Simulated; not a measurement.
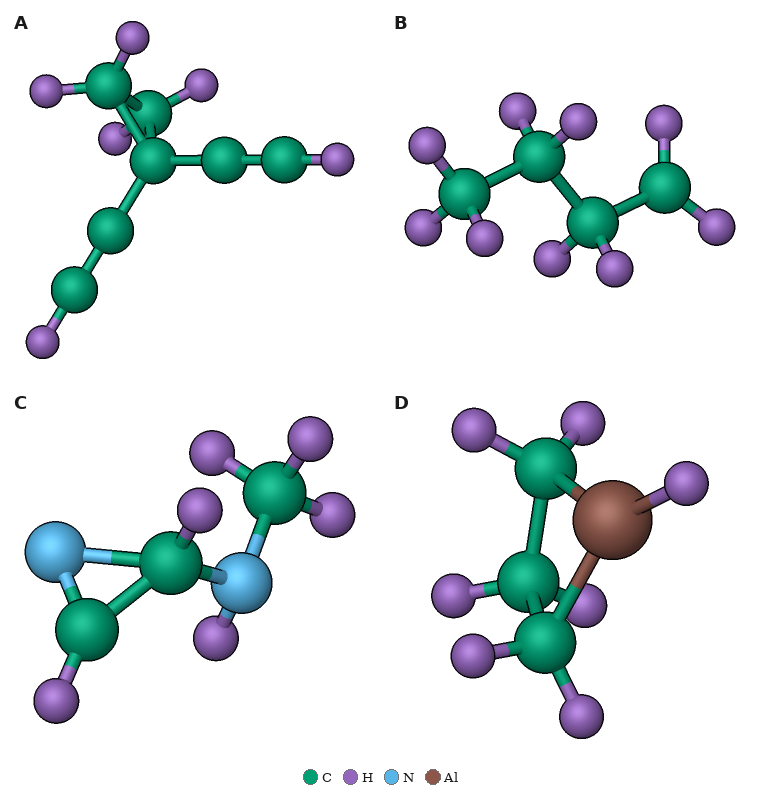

Figure made from data computed with an electronic-structure code.

Which panel belongs to which SMILES?
(1) [CH2]CCC
(2) CN[C@@H]1C=N1
(3) C1[CH2][AlH][CH2]1
(4) C#CC1(C#C)CC1

A is (4), B is (1), C is (2), D is (3).

Timing: 4 timed runs behind this (inputs of 11 to 13 atoms) needed 11 to 44 s of wall time each, on 2 to 4 threads of various Arm Neoverse and Intel Xeon processors. The hosts were shared with other jobs. The program was a development build.
